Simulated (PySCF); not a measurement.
# C₄H₈ClNSi: a tour of settings

Aim: see how C₄H₈ClNSi (`C[C@@H](CC#N)[SiH2]Cl`) answers to the choice of functional, basis, grid and SCF options, and what happens with inputs that are wrong on purpose.

Computed with PySCF 2.14.0, with density-fitted response routines of our own, on a single molecule, in the gas phase or a continuum. Atoms are numbered from 0 throughout.

### 1 Starting geometry

15 atoms, charge 0, multiplicity 1; geometry from: GFN2-xTB.

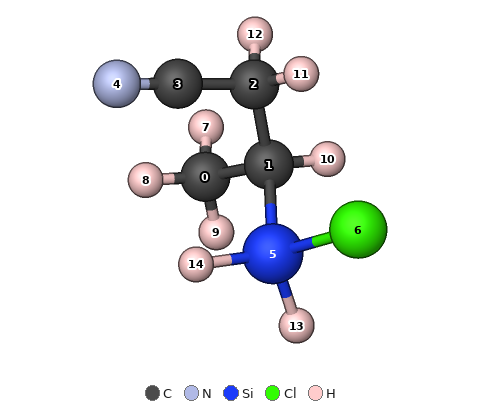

As it starts; carbon dark grey, nitrogen light blue, silicon blue, chlorine green, hydrogen pink, atoms numbered.

### 2 J couplings: PW91/6-311G** in dimethylsulfoxide

Job settings and geometry (Å):

```
{"job": {"kind": "j", "xc": "PW91", "basis": "6-311G**", "solvent": "dimethylsulfoxide"}, "charge": 0, "multiplicity": 1}
C      0.431747     1.015547    -1.170704
C     -0.139052    -0.260737    -0.556987
C      0.950782    -0.994950     0.245577
C      1.426960    -0.200166     1.346590
N      1.798969     0.443591     2.215442
Si    -1.693899     0.100317     0.503503
Cl    -2.335953    -1.658552     1.256082
H      1.280921     0.790688    -1.815673
H      0.769124     1.696393    -0.391984
H     -0.321935     1.524679    -1.766653
H     -0.424257    -0.930500    -1.377709
H      0.560984    -1.934988     0.647413
H      1.805154    -1.225607    -0.400288
H     -2.736999     0.644250    -0.363340
H     -1.376959     0.998026     1.606818
```

Level: PW91/6-311G** indirect spin-spin coupling, non-relativistic, IEF-PCM dimethylsulfoxide.

The run is started by

```console
$ OMP_NUM_THREADS=1 python probes_run.py task.json out
```

This one command runs all jobs of the session in turn.

The program printed:

```text
coarse grid: 13616 points
cycle   1  E = -961.5785991918  dE =  5.365e-01  |g| = 6.314e-01  |ddm| = 3.180e+00
cycle   2  E = -961.3781809231  dE =  2.004e-01  |g| = 1.111e+00  |ddm| = 1.667e+00
cycle   3  E = -961.6457344259  dE = -2.676e-01  |g| = 3.489e-01  |ddm| = 1.148e+00
cycle   4  E = -961.6704181790  dE = -2.468e-02  |g| = 9.884e-02  |ddm| = 2.695e-01
cycle   5  E = -961.6725035224  dE = -2.085e-03  |g| = 3.089e-02  |ddm| = 9.792e-02
cycle   6  E = -961.6727229917  dE = -2.195e-04  |g| = 6.947e-03  |ddm| = 3.219e-02
cycle   7  E = -961.6727342717  dE = -1.128e-05  |g| = 1.820e-03  |ddm| = 7.395e-03
cycle   8  E = -961.6727350563  dE = -7.846e-07  |g| = 4.233e-04  |ddm| = 1.868e-03
final grid: 122472 points
cycle   9  E = -961.6767332812  dE = -3.908e-05  |g| = 8.901e-03  |ddm| = 3.782e-02
cycle  10  E = -961.6767024010  dE =  3.088e-05  |g| = 1.395e-02  |ddm| = 1.819e-02
cycle  11  E = -961.6767516725  dE = -4.927e-05  |g| = 2.122e-03  |ddm| = 1.178e-02
cycle  12  E = -961.6767525010  dE = -8.284e-07  |g| = 9.663e-04  |ddm| = 2.270e-03
cycle  13  E = -961.6767526821  dE = -1.811e-07  |g| = 2.719e-04  |ddm| = 6.847e-04
cycle  14  E = -961.6767526985  dE = -1.641e-08  |g| = 5.172e-05  |ddm| = 2.014e-04
cycle  15  E = -961.6767526991  dE = -6.003e-10  |g| = 1.269e-05  |ddm| = 5.268e-05
converged SCF energy = -961.6767526991

Indirect spin-spin couplings (Hz)
  i      j    bonds     total        FC       PSO       DSO        SD
  0 C    1 C    1     23.264    23.393    -0.363     0.233         -
  0 C    2 C    2     -0.981    -0.796    -0.219     0.034         -
  0 C    3 C    3      1.240     1.230    -0.044     0.054         -
  0 C    5 Si   2     -3.310    -3.437     0.060    -0.020     0.087
  0 C    7 H    1    117.601   115.768     1.090     0.742         -
  0 C    8 H    1    111.393   109.473     1.117     0.803         -
  0 C    9 H    1    111.549   109.642     1.169     0.738         -
  0 C   10 H    2     -4.101    -4.140     0.091    -0.052         -
  0 C   11 H    3      8.174     8.253     0.316    -0.395         -
  0 C   12 H    3      2.891     2.856    -0.043     0.078         -
  0 C   13 H    3      0.043     0.024     0.002     0.017         -
  0 C   14 H    3      0.073     0.058    -0.004     0.018         -
  1 C    2 C    1     22.238    22.189    -0.225     0.274         -
  1 C    3 C    2     -1.364    -1.295    -0.152     0.082         -
  1 C    4 N    3     -0.047    -0.069     0.035     0.022    -0.035
  1 C    5 Si   1    -38.564   -39.264     2.264    -0.135    -1.428
  1 C    7 H    2     -3.198    -3.265     0.115    -0.048         -
  1 C    8 H    2     -3.432    -3.560     0.115     0.013         -
  1 C    9 H    2     -1.069    -1.172     0.125    -0.022         -
  1 C   10 H    1    119.636   117.686     0.787     1.163         -
  1 C   11 H    2     -2.920    -3.118     0.129     0.069         -
  1 C   12 H    2     -3.106    -3.258     0.139     0.013         -
  1 C   13 H    2      7.639     7.811    -0.117    -0.055         -
  1 C   14 H    2      5.002     5.160    -0.076    -0.081         -
  2 C    3 C    1     55.508    57.097    -1.870     0.282         -
  2 C    4 N    2      3.068     2.731     0.389     0.062    -0.114
  2 C    5 Si   2      0.981     0.798     0.124    -0.028     0.087
  2 C    7 H    3      3.321     3.295    -0.087     0.113         -
  2 C    8 H    3      2.634     2.621    -0.069     0.082         -
  2 C    9 H    3     11.478    11.551     0.301    -0.374         -
  2 C   10 H    2     -2.855    -2.953     0.010     0.089         -
  2 C   11 H    1    120.094   118.320     0.745     1.029         -
  2 C   12 H    1    125.723   124.032     0.712     0.979         -
  2 C   13 H    3      3.620     3.792     0.181    -0.354         -
  2 C   14 H    3      0.704     0.703     0.003    -0.002         -
  3 C    4 N    1    -15.567   -11.599     0.857    -0.020    -4.804
  3 C    5 Si   3     -2.396    -2.426     0.052    -0.044     0.022
  3 C    9 H    4     -0.185    -0.179     0.211    -0.218         -
  3 C   10 H    3     11.279    11.228     0.357    -0.307         -
  3 C   11 H    2     -7.638    -7.667    -0.061     0.090         -
  3 C   12 H    2     -7.400    -7.396    -0.059     0.054         -
  4 N   10 H    4     -0.463    -0.424    -0.225     0.171     0.015
  4 N   11 H    3     -0.312    -0.191    -0.317     0.182     0.014
  4 N   12 H    3     -0.306    -0.199    -0.313     0.191     0.016
  4 N   14 H    5     -0.291    -0.317     0.134    -0.083    -0.025
  5 Si   7 H    3    -21.736   -21.649    -0.274     0.237    -0.050
  5 Si   8 H    3     -4.005    -4.000     0.055    -0.082     0.023
  5 Si   9 H    3     -3.567    -3.566     0.074    -0.093     0.018
  5 Si  10 H    2      3.964     3.839     0.273    -0.019    -0.128
  5 Si  11 H    3     -2.323    -2.359     0.066    -0.082     0.051
  5 Si  12 H    3    -12.873   -12.797    -0.253     0.244    -0.067
  5 Si  13 H    1   -198.553  -199.128     1.123    -0.368    -0.181
  5 Si  14 H    1   -200.742  -201.325     1.182    -0.397    -0.202
  7 H    8 H    2    -11.191   -11.165     2.174    -2.199         -
  7 H    9 H    2    -12.178   -12.105     2.317    -2.390         -
  7 H   10 H    3      4.552     4.437     0.159    -0.043         -
  7 H   11 H    4     -0.338    -0.212     1.218    -1.344         -
  7 H   12 H    4      0.235    -0.080    -1.257     1.572         -
  7 H   13 H    4     -0.646    -0.485     0.880    -1.041         -
  7 H   14 H    4     -0.548    -0.350     0.958    -1.156         -
  8 H    9 H    2    -11.413   -11.419     2.235    -2.229         -
  8 H   10 H    3     11.875    12.152     2.246    -2.523         -
  8 H   11 H    4     -0.440    -0.270     1.350    -1.519         -
  8 H   13 H    4     -0.203    -0.067     0.307    -0.442         -
  8 H   14 H    4      0.309    -0.106    -0.819     1.233         -
  9 H   10 H    3      2.585     2.456     0.262    -0.133         -
  9 H   11 H    4      1.748     1.934     1.482    -1.669         -
  9 H   12 H    4     -0.339    -0.176     1.217    -1.380         -
  9 H   13 H    4      0.343    -0.092    -0.802     1.237         -
 10 H   11 H    3      3.469     3.174     0.044     0.251         -
 10 H   12 H    3      4.675     4.483     0.040     0.151         -
 10 H   13 H    3      0.525     0.493    -0.039     0.071         -
 10 H   14 H    3      5.077     5.972     1.315    -2.210         -
 11 H   12 H    2    -14.965   -15.040     1.927    -1.853         -
 11 H   13 H    4     -0.495     0.202     0.724    -1.421         -
 11 H   14 H    4     -0.290    -0.112     0.277    -0.455         -
 12 H   13 H    4      1.533     1.937     1.005    -1.410         -
 12 H   14 H    4     -0.812    -0.574     1.053    -1.292         -
 13 H   14 H    2     10.855    11.940     0.828    -1.913         -
```

It took 18 s on 1 thread of AMD EPYC 7R13, shared host; peak memory 0.7 GiB.

The basis is not made for couplings: without tight functions at the nuclei these values are rough.

A choice of the couplings up to four bonds, sorted by the number of bonds, with means over like pairs; isotopes 13C, 1H, 15N, 29Si:

| pair | bonds | J (Hz) | Fermi contact (Hz) | dihedral (°) |
| --- | --- | --- | --- | --- |
| Si5–H14 | 1 | -200.7 | -201.3 | – |
| Si5–H13 | 1 | -198.6 | -199.1 | – |
| C2–H12 | 1 | 125.7 | 124.0 | – |
| C2–H11 | 1 | 120.1 | 118.3 | – |
| C1–H10 | 1 | 119.6 | 117.7 | – |
| C0–H7 | 1 | 113.5 | 111.6 | – |
| C2–C3 | 1 | 55.5 | 57.1 | – |
| C1–Si5 | 1 | -38.6 | -39.3 | – |
| C0–C1 | 1 | 23.3 | 23.4 | – |
| H11–H12 | 2 | -15.0 | -15.0 | – |
| H7–H8 | 2 | -11.6 | -11.6 | – |
| H13–H14 | 2 | 10.9 | 11.9 | – |
| C1–H13 | 2 | 7.6 | 7.8 | – |
| C3–H11 | 2 | -7.6 | -7.7 | – |
| C3–H12 | 2 | -7.4 | -7.4 | – |
| C1–H14 | 2 | 5.0 | 5.2 | – |
| C0–H10 | 2 | -4.1 | -4.1 | – |
| Si5–H10 | 2 | 4.0 | 3.8 | – |
| Si5–H12 | 3 | -12.9 | -12.8 | 177 |
| C3–H10 | 3 | 11.3 | 11.2 | 179 |
| Si5–H7 | 3 | -9.8 | -9.7 | – |
| C0–H11 | 3 | 8.2 | 8.3 | -177 |
| H7–H10 | 3 | 6.3 | 6.3 | – |
| C2–H7 | 3 | 5.8 | 5.8 | – |
| H10–H14 | 3 | 5.1 | 6.0 | -180 |
| H10–H12 | 3 | 4.7 | 4.5 | 59 |
| C2–H13 | 3 | 3.6 | 3.8 | -173 |
| H12–H13 | 4 | 1.5 | 1.9 | – |

Means hide unlike values in this fixed geometry: Si5–H7 from -21.7 to -3.6 Hz; H7–H10 from 2.6 to 11.9 Hz; C2–H7 from 2.6 to 11.5 Hz. They hold only if the pairs exchange fast.

The spin-dipole term was solved for some atoms only; pairs without it lack that part.

The response was solved for the nuclei of C, H, N, Si alone, so couplings that need other nuclei can be missing.

Quadrupole couplings from the field gradients of the same density:

| atom | isotope | eQq/h (MHz) | η |
| --- | --- | --- | --- |
| Cl6 | 35Cl | -34.4 | 0.03 |
| N4 | 14N | -4.065 | 0.05 |

### 3 Shielding tensors: OPBE/def2-SVP

Same as in step 2 but for these lines:

```diff
@@ -1,2 +1,2 @@
-{"job": {"kind": "j", "xc": "PW91", "basis": "6-311G**", "solvent": "dimethylsulfoxide"}, "charge": 0, "multiplicity": 1}
+{"job": {"kind": "nmr", "xc": "OPBE", "basis": "def2-SVP", "pop": false, "scf": {"guess": "random", "aux": "sto-3g", "max_cycle": 74}}, "charge": 0, "multiplicity": 1}
 C      0.431747     1.015547    -1.170704
```

Method: GIAO OPBE/def2-SVP NMR shielding, non-relativistic, gas phase.

The program printed:

```text
start from random orthonormal orbitals
final grid: 122472 points
cycle   1  E = -793.9949103934  dE = -4.550e+02  |g| = 6.429e+00  |ddm| = 7.095e+02
cycle   2  E = -546.3854000160  dE =  2.476e+02  |g| = 1.542e+01  |ddm| = 1.254e+02
cycle   3  E = -691.9626777944  dE = -1.456e+02  |g| = 1.337e+01  |ddm| = 6.936e+01
cycle   4  E = -694.4565689874  dE = -2.494e+00  |g| = 1.325e+01  |ddm| = 1.378e+01
cycle   5  E = -695.1492904222  dE = -6.927e-01  |g| = 1.317e+01  |ddm| = 4.343e+00
cycle   6  E = -695.0620496808  dE =  8.724e-02  |g| = 1.319e+01  |ddm| = 2.120e+00
cycle   7  E = -695.0483045769  dE =  1.375e-02  |g| = 1.319e+01  |ddm| = 3.266e-01
cycle   8  E = -792.4279885327  dE = -9.738e+01  |g| = 1.197e+01  |ddm| = 2.289e+01
cycle   9  E = -760.6664147717  dE =  3.176e+01  |g| = 1.216e+01  |ddm| = 5.420e+00
cycle  10  E = -745.5129791046  dE =  1.515e+01  |g| = 6.644e+00  |ddm| = 6.520e+01
cycle  11  E = -676.2062060469  dE =  6.931e+01  |g| = 1.518e+01  |ddm| = 9.586e+01
cycle  12  E = -676.1957524276  dE =  1.045e-02  |g| = 1.522e+01  |ddm| = 1.401e+00
cycle  13  E = -678.0201578333  dE = -1.824e+00  |g| = 1.502e+01  |ddm| = 2.793e+00
cycle  14  E = -678.5733528500  dE = -5.532e-01  |g| = 1.499e+01  |ddm| = 1.595e+00
cycle  15  E = -680.1883127086  dE = -1.615e+00  |g| = 1.490e+01  |ddm| = 3.344e+00
cycle  16  E = -680.4305344480  dE = -2.422e-01  |g| = 1.487e+01  |ddm| = 8.498e-01
cycle  17  E = -814.0408318020  dE = -1.336e+02  |g| = 1.303e+01  |ddm| = 1.605e+01
cycle  18  E = -684.9333452220  dE =  1.291e+02  |g| = 1.421e+01  |ddm| = 1.811e+01
cycle  19  E = -753.3817418186  dE = -6.845e+01  |g| = 7.001e+00  |ddm| = 8.798e+01
cycle  20  E = -686.2996498450  dE =  6.708e+01  |g| = 1.403e+01  |ddm| = 7.946e+01
cycle  21  E = -686.4965987644  dE = -1.969e-01  |g| = 1.401e+01  |ddm| = 5.941e-01
cycle  22  E = -686.7100770059  dE = -2.135e-01  |g| = 1.399e+01  |ddm| = 2.530e+00
cycle  23  E = -686.1414330003  dE =  5.686e-01  |g| = 1.409e+01  |ddm| = 3.556e+00
cycle  24  E = -687.0890897355  dE = -9.477e-01  |g| = 1.399e+01  |ddm| = 2.595e+00
cycle  25  E = -740.8093928203  dE = -5.372e+01  |g| = 1.367e+01  |ddm| = 7.211e+00
cycle  26  E = -811.8413800037  dE = -7.103e+01  |g| = 1.294e+01  |ddm| = 1.684e+01
cycle  27  E = -690.3458255333  dE =  1.215e+02  |g| = 1.376e+01  |ddm| = 1.927e+01
cycle  28  E = -753.8600934271  dE = -6.351e+01  |g| = 6.975e+00  |ddm| = 7.626e+01
cycle  29  E = -744.5378974111  dE =  9.322e+00  |g| = 1.327e+01  |ddm| = 7.378e+01
cycle  30  E = -689.8156193885  dE =  5.472e+01  |g| = 1.379e+01  |ddm| = 9.493e+00
cycle  31  E = -690.9409019496  dE = -1.125e+00  |g| = 1.388e+01  |ddm| = 3.667e+00
cycle  32  E = -690.7952386415  dE =  1.457e-01  |g| = 1.383e+01  |ddm| = 2.368e+00
cycle  33  E = -689.7373601820  dE =  1.058e+00  |g| = 1.377e+01  |ddm| = 3.067e+00
cycle  34  E = -688.8151617982  dE =  9.222e-01  |g| = 1.382e+01  |ddm| = 1.873e+00
cycle  35  E = -805.4895312907  dE = -1.167e+02  |g| = 1.308e+01  |ddm| = 2.179e+01
cycle  36  E = -691.4494995305  dE =  1.140e+02  |g| = 1.373e+01  |ddm| = 2.392e+01
cycle  37  E = -755.1497505878  dE = -6.370e+01  |g| = 7.346e+00  |ddm| = 7.488e+01
cycle  38  E = -828.7663705779  dE = -7.362e+01  |g| = 1.137e+01  |ddm| = 5.514e+01
cycle  39  E = -785.8226037014  dE =  4.294e+01  |g| = 1.118e+01  |ddm| = 1.130e+01
cycle  40  E = -832.6210654023  dE = -4.680e+01  |g| = 1.070e+01  |ddm| = 8.685e+00
cycle  41  E = -910.1278334666  dE = -7.751e+01  |g| = 8.925e+00  |ddm| = 2.252e+01
cycle  42  E = -839.6618622902  dE =  7.047e+01  |g| = 1.056e+01  |ddm| = 1.804e+01
cycle  43  E = -838.5497246385  dE =  1.112e+00  |g| = 1.059e+01  |ddm| = 1.439e+01
cycle  44  E = -837.3452963995  dE =  1.204e+00  |g| = 1.062e+01  |ddm| = 4.446e+00
cycle  45  E = -839.4037193549  dE = -2.058e+00  |g| = 1.131e+01  |ddm| = 2.999e+00
cycle  46  E = -796.8818946075  dE =  4.252e+01  |g| = 8.377e+00  |ddm| = 4.895e+01
cycle  47  E = -926.9530544246  dE = -1.301e+02  |g| = 7.217e+00  |ddm| = 4.330e+01
cycle  48  E = -935.6465254216  dE = -8.693e+00  |g| = 6.269e+00  |ddm| = 3.564e+01
cycle  49  E = -967.5050624936  dE = -3.186e+01  |g| = 1.827e+00  |ddm| = 3.096e+01
cycle  50  E = -960.7501103040  dE =  6.755e+00  |g| = 3.087e+00  |ddm| = 6.233e+00
cycle  51  E = -968.0796743243  dE = -7.330e+00  |g| = 7.649e-01  |ddm| = 5.167e+00
cycle  52  E = -967.9757726031  dE =  1.039e-01  |g| = 1.028e+00  |ddm| = 1.633e+00
cycle  53  E = -968.2189187773  dE = -2.431e-01  |g| = 3.243e-01  |ddm| = 8.362e-01
cycle  54  E = -968.2439847913  dE = -2.507e-02  |g| = 1.272e-01  |ddm| = 3.530e-01
cycle  55  E = -968.2496042980  dE = -5.620e-03  |g| = 4.306e-02  |ddm| = 2.147e-01
cycle  56  E = -968.2501998501  dE = -5.956e-04  |g| = 1.297e-02  |ddm| = 9.384e-02
cycle  57  E = -968.2502450503  dE = -4.520e-05  |g| = 4.175e-03  |ddm| = 2.006e-02
cycle  58  E = -968.2502504202  dE = -5.370e-06  |g| = 9.091e-04  |ddm| = 6.706e-03
cycle  59  E = -968.2502506326  dE = -2.123e-07  |g| = 2.669e-04  |ddm| = 1.441e-03
cycle  60  E = -968.2502506512  dE = -1.864e-08  |g| = 8.713e-05  |ddm| = 4.542e-04
cycle  61  E = -968.2502506531  dE = -1.873e-09  |g| = 4.192e-05  |ddm| = 1.604e-04
cycle  62  E = -968.2502506535  dE = -4.156e-10  |g| = 1.676e-05  |ddm| = 5.769e-05
converged SCF energy = -968.2502506535

GIAO shielding tensors (ppm)
atom      isotropic    diamagn.    paramagn.     s11        s22        s33       span
  0 C      168.149     240.600     -72.451    160.976    165.752    177.720     16.743
  1 C      182.874     262.452     -79.578    174.516    184.963    189.142     14.627
  2 C      177.012     248.050     -71.037    172.043    174.346    184.648     12.605
  3 C      126.625     279.865    -153.240     42.822     46.346    290.706    247.884
  4 N       60.621     329.452    -268.831    -65.810    -57.814    305.487    371.297
  5 Si     450.470     879.001    -428.531    423.784    453.804    473.823     50.039
  6 Cl    1009.982    1150.809    -140.827    976.628    999.953   1053.365     76.737
  7 H       35.155      35.948      -0.793     31.430     32.871     41.164      9.735
  8 H       35.095      38.218      -3.123     31.793     34.211     39.281      7.488
  9 H       35.609      36.569      -0.960     31.557     33.674     41.596     10.038
 10 H       35.692      41.726      -6.034     31.914     33.910     41.253      9.339
 11 H       34.031      36.540      -2.509     29.968     33.221     38.904      8.936
 12 H       34.250      35.040      -0.790     30.049     31.972     40.729     10.680
 13 H       30.919      32.737      -1.818     26.068     29.143     37.546     11.478
 14 H       30.898      34.387      -3.489     27.034     29.370     36.289      9.255
```

Run time: 39 s. Hardware: 1 thread of AMD EPYC 7R13, shared host; peak memory 0.47 GiB.

It converged, yet the result is unsound: the fitting basis sto-3g is not made for Coulomb and exchange fitting here.

### 4 TDDFT and polarisability: PBE0/def2-SVPD

Same as in step 3 but for these lines:

```diff
@@ -1,2 +1,2 @@
-{"job": {"kind": "nmr", "xc": "OPBE", "basis": "def2-SVP", "pop": false, "scf": {"guess": "random", "aux": "sto-3g", "max_cycle": 74}}, "charge": 0, "multiplicity": 1}
+{"job": {"kind": "uv", "xc": "PBE0", "basis": "def2-SVPD", "nstates": 6, "ntriplets": 0, "tda": true, "scf": {"guess": "1e", "max_cycle": 71}}, "charge": 0, "multiplicity": 1}
 C      0.431747     1.015547    -1.170704
```

With the program's defaults for keys left out, this is: TDA PBE0/def2-SVPD, vertical, gas phase, core orbitals frozen in the response.

The program printed:

```text
final grid: 122472 points
cycle   1  E = -689.5808745285  dE =  1.961e+02  |g| = 1.683e+01  |ddm| = 2.147e+02
cycle   2  E = -742.4218196722  dE = -5.284e+01  |g| = 1.002e+01  |ddm| = 2.174e+02
cycle   3  E = -800.1998821246  dE = -5.778e+01  |g| = 1.469e+01  |ddm| = 2.747e+02
cycle   4  E = -919.4148497021  dE = -1.192e+02  |g| = 7.425e+00  |ddm| = 2.284e+02
cycle   5  E = -953.1605546811  dE = -3.375e+01  |g| = 4.453e+00  |ddm| = 7.967e+01
cycle   6  E = -951.9488019542  dE =  1.212e+00  |g| = 4.324e+00  |ddm| = 7.743e+01
cycle   7  E = -960.2975532418  dE = -8.349e+00  |g| = 1.361e+00  |ddm| = 1.386e+01
cycle   8  E = -960.6236374722  dE = -3.261e-01  |g| = 7.653e-01  |ddm| = 2.855e+00
cycle   9  E = -960.7632571105  dE = -1.396e-01  |g| = 4.396e-01  |ddm| = 1.261e+00
cycle  10  E = -960.7898039682  dE = -2.655e-02  |g| = 3.299e-01  |ddm| = 7.810e-01
cycle  11  E = -960.8166815870  dE = -2.688e-02  |g| = 5.881e-02  |ddm| = 5.667e-01
cycle  12  E = -960.8174509249  dE = -7.693e-04  |g| = 2.629e-02  |ddm| = 1.372e-01
cycle  13  E = -960.8176340933  dE = -1.832e-04  |g| = 9.978e-03  |ddm| = 5.844e-02
cycle  14  E = -960.8176611462  dE = -2.705e-05  |g| = 1.887e-03  |ddm| = 1.968e-02
cycle  15  E = -960.8176620199  dE = -8.738e-07  |g| = 5.347e-04  |ddm| = 3.872e-03
cycle  16  E = -960.8176620921  dE = -7.216e-08  |g| = 1.180e-04  |ddm| = 1.057e-03
cycle  17  E = -960.8176620961  dE = -3.959e-09  |g| = 2.838e-05  |ddm| = 2.926e-04
cycle  18  E = -960.8176620963  dE = -2.274e-10  |g| = 8.184e-06  |ddm| = 6.714e-05
converged SCF energy = -960.8176620963

Static polarisability (au): isotropic 87.814, principal 80.888 87.620 94.935

Singlet excitations
state   eV       nm        f      main configurations
  1   7.3110    169.6   0.00483   H->L 0.88, H->L+1 0.09
  2   7.5942    163.3   0.00406   H->L+1 0.85, H->L 0.08
  3   7.7198    160.6   0.00828   H-1->L 0.76, H-1->L+1 0.20
  4   7.7597    159.8   0.00033   H-2->L+1 0.26, H-2->L 0.14, H-2->L+2 0.10
  5   8.0204    154.6   0.00219   H->L+2 0.46, H-3->L+2 0.11
  6   8.1179    152.7   0.01486   H-2->L+2 0.21, H-3->L+1 0.16, H-3->L 0.10
```

Wall time 29 s (1 thread of AMD EPYC 7R13, shared host); peak memory 0.82 GiB.

Despite a poor start guess, the SCF converged in 18 cycles.

The orbitals next to the gap, with their largest atomic shares:

| orbital | eV | atoms |
| --- | --- | --- |
| HOMO−3 | -9.62 | N4 39 %, C3 29 %, Cl6 10 % |
| HOMO−2 | -9.49 | N4 41 %, C3 29 %, C2 10 % |
| HOMO−1 | -9.18 | Cl6 55 %, Si5 18 %, H13 11 % |
| HOMO | -8.67 | C1 25 %, Cl6 24 %, Si5 17 % |
| LUMO | -0.06 | Si5 24 %, Cl6 18 %, C0 10 % |
| LUMO+1 | 0.08 | Si5 17 %, Cl6 15 %, C2 11 % |
| LUMO+2 | 0.62 | N4 20 %, C3 17 %, Si5 16 % |

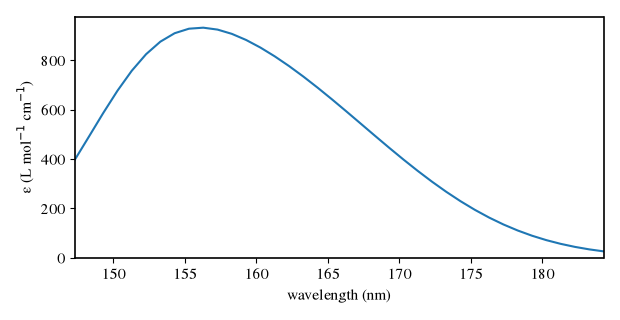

Absorption spectrum: each of the 6 states is a Gaussian band of 0.4 eV half-width at 1/e. Beyond the last state computed it falls off for lack of states.

Ground-state properties from the same run:

| property | computed |
| --- | --- |
| dipole moment (D) | 3.91 |
| polarisability (Å³) | 13.01 |
| HOMO–LUMO gap (eV) | 8.61 |
| −ε(HOMO) (eV) | 8.67 |

(Part 1 of 2 ends here.)
